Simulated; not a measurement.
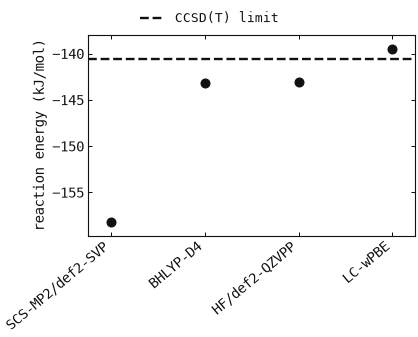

Electronic reaction energy of CH₅BF₂Si (BC(F)[SiH2]F) + CH₅NS (NCS) → CH₆BNS (BNCS) + CH₄F₂Si (FC[SiH2]F) (SMILES in brackets) at several levels (functionals in def2-TZVPP unless a basis is named), isolated molecules at PBE0-D4 triple-zeta geometries, minima by their frequencies, no zero-point or thermal terms. The line is frozen-core CCSD(T) at the basis limit (MP2 extrapolated from triple and quadruple zeta, plus CCSD(T) less MP2 in a smaller set). No dispersion term is added to LC-wPBE. The distance of SCS-MP2/def2-SVP to the limit includes basis error.

Question: What do zero-point energy and temperature add?

Answer: Zero-point change 6.1 kJ/mol; at 298.15 K and 1 bar the CCSD(T) limit plus thermal terms gives an enthalpy of reaction of −136.1 and a free energy of −133.3 kJ/mol (harmonic PBE0-D4 modes, ideal gas).

Question: Which level comes closest to the line (CCSD(T) limit), and which misses most?

Answer: Closest LC-wPBE (−139.5 kJ/mol), against −140.6 kJ/mol; farthest SCS-MP2/def2-SVP (−158.2 kJ/mol).

Note: one conformer of each flexible molecule.
